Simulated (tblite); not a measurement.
# Single-point calculation, with input and output: NiH4Br2O2

The run: single-point calculation of NiH4Br2O2 (NiBr2(H2O)2), multiplicity 3. Method and program: IPEA1-xTB, R-SCC, GB solvent (tblite 0.8.0).

The geometry comes from this level: GFN2-xTB.

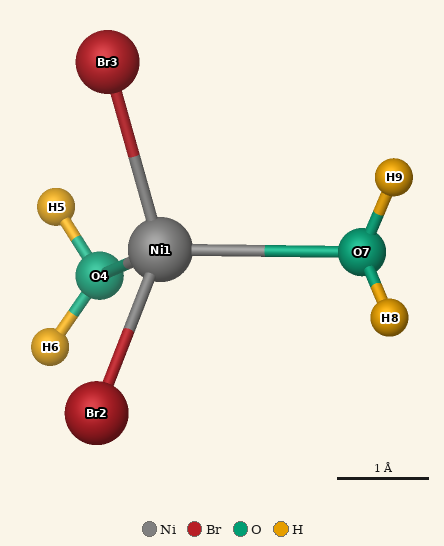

**Figure 1.** The structure (ball-and-stick view, seen at a tilt; atoms are numbered from 1 in the order of the input). Sticks mark near contacts. Bond lengths as drawn: Br–Ni 2.19 Å, H–O 0.96 Å and Ni–O 2.24 Å.

### Input (xtb_job.py)
```python
# IPEA1-xTB single point
import json
import numpy as np
from tblite.interface import Calculator
from tblite.interface import symbols_to_numbers

symbols = list(map(str, np.loadtxt("geom.xyz", skiprows=2, usecols=0, dtype=str, ndmin=1)))
numbers = np.array(symbols_to_numbers(symbols))
positions = np.loadtxt("geom.xyz", skiprows=2, usecols=(1, 2, 3), ndmin=2) / 0.52917721

calculator = Calculator("IPEA1-xTB", numbers, positions, charge=0, uhf=2)
calculator.add("gb-solvation", 4, "p16")
sp = calculator.singlepoint()

print(f"E(total): {sp.get('energy') * 2625.4996:.8f} kJ/mol")
eps = np.atleast_2d(sp.get("orbital-energies")) * 27.211386
occ = np.atleast_2d(sp.get("orbital-occupations"))
filled = occ.sum(axis=0) if eps.shape[0] == 1 else occ[0]
homo = np.nonzero(filled > 0.5)[0].max()
print(f"HOMO {eps[0, homo]:.4f} eV")
if homo + 1 < eps.shape[1]:
    print(f"LUMO {eps[0, homo + 1]:.4f} eV, gap {eps[0, homo + 1] - eps[0, homo]:.4f} eV")
mu = sp.get("dipole") * 2.541746
print(f"|mu|: {np.linalg.norm(mu):.4f} D, components " + " ".join(f"{c:.4f}" for c in mu))
q = sp.get("charges")
print("Charges:", " ".join(f"{s}{i + 1}={c:+.4f}" for i, (s, c) in enumerate(zip(symbols, q))))
out = {k: np.asarray(sp.get(k)).tolist() for k in ("energy", "gradient", "charges", "dipole", "orbital-energies", "orbital-occupations")}
out.update(symbols=symbols, positions=(positions * 0.529177210903).tolist())
json.dump(out, open("results.json", "w"))
```

### File geom.xyz
```
9
start geometry
Ni     0.424210    -0.000310     0.299730
Br     0.121410     0.151010     2.468380
Br     2.363110    -0.153860    -0.717470
O     -0.475980     1.875940    -0.518590
H      0.113760     2.351710    -1.112770
H     -0.772640     2.488620     0.162770
O     -0.651350    -1.874720    -0.276070
H     -1.014340    -2.351450     0.477360
H     -0.108180    -2.486950    -0.783340
```

Launch command:
```bash
python xtb_job.py
```

### Log
```
------------------------------------------------------------
  cycle        total energy    energy error   density error
------------------------------------------------------------
      1     -22.63287309134  -2.2727521E+01   5.4340298E-01
      2     -22.83246919702  -1.9959611E-01   5.3291506E-01
      3     -23.10972735653  -2.7725816E-01   2.5050000E-01
      4     -23.12640420589  -1.6676849E-02   1.2751254E-01
      5     -23.19265957559  -6.6255370E-02   2.1737892E-02
      6     -23.19311948825  -4.5991266E-04   1.5444185E-02
      7     -23.19359719675  -4.7770851E-04   4.4481503E-03
      8     -23.19363479218  -3.7595429E-05   9.8953924E-04
      9     -23.19363704044  -2.2482574E-06   4.9244210E-04
     10     -23.19363732388  -2.8344277E-07   1.2596625E-04
     11     -23.19363736610  -4.2215234E-08   2.8241364E-05
     12     -23.19363736708  -9.8271613E-10   8.6646099E-06
------------------------------------------------------------

 total:                                   0.020 sec
E(total): -60894.88562981 kJ/mol
HOMO -9.1300 eV
LUMO -7.2945 eV, gap 1.8355 eV
|mu|: 3.9890 D, components -3.2613 0.0048 -2.2970
Charges: Ni1=+0.0898 Br2=-0.1947 Br3=-0.1946 O4=-0.3433 H5=+0.2464 H6=+0.2466 O7=-0.3433 H8=+0.2464 H9=+0.2465
```

### Key numbers

```json
{"quantity": "outcome", "value": "converged"}
{"quantity": "total energy", "value": "−23.193637 hartree"}
{"quantity": "basis functions", "value": "45"}
{"quantity": "largest force", "value": "0.960 eV/Å"}
{"quantity": "dipole moment", "value": "3.99 D"}
{"quantity": "hardware", "value": "1 thread of Intel Xeon @ 2.50GHz (Skylake/Cascade Lake), 189 GiB of memory available, shared host"}
{"quantity": "peak memory", "value": "0.068 GiB"}
```

Settings chosen away from the usual ones: epsilon. The record of the run, not the program, notes: no spin polarisation.

Time and hardware: the tblite run behind this (9 atoms in its input) took 0.29 s on one thread of Intel Xeon at 2.5 GHz (Skylake/Cascade Lake). The machine was shared with other jobs.
